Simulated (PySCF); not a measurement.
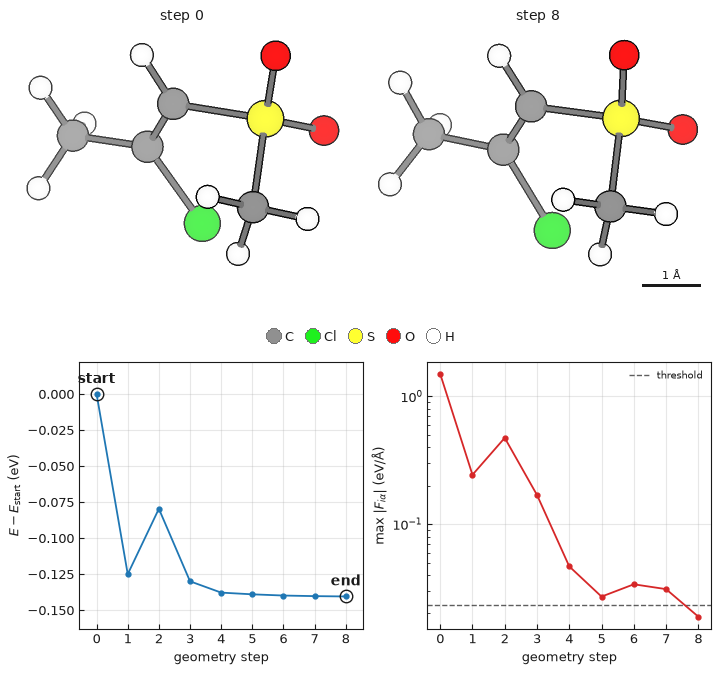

First and last geometry of a relaxation of C4H7ClO2S, with the history of the run. The picture is a ball-and-stick view, seen from a free direction.

The start comes from GFN2-xTB.

Method: PBE0-D3(BJ)/def2-SVP geometry optimisation, gas phase (PySCF). 

Question: Read the history and describe the run.

Answer: It converged. Over 8 geometry steps the energy falls by 0.140 eV. The largest force component goes from 1.5 to 0.019 eV/Å. The atom that moves furthest after the best rigid fit is the Cl atom (0.16 Å). By element the largest moves are Cl 0.16 Å, O 0.15 Å, H 0.11 Å, C 0.06 Å, S 0.03 Å. Near-neighbour distances that change, for instance: Cl–S 3.162 → 3.322 Å, C–S 1.815 → 1.784 Å, O–S 1.435 → 1.457 Å, C–H 1.074 → 1.093 Å. Bond angles that change, for instance: C–C–S 123.5° → 127.1°, O–S–O 117.9° → 121.0°, S–C–H 107.2° → 104.6°. The run took about 90 core-seconds on a shared host.

```tsv
step	E − E(0), eV	largest force component, eV/Å
0	0.0000	1.4995
1	-0.1249	0.2434
2	-0.0795	0.4734
3	-0.1299	0.1692
4	-0.1377	0.0467
5	-0.1389	0.0271
6	-0.1397	0.0338
7	-0.1401	0.0310
8	-0.1404	0.0189
```
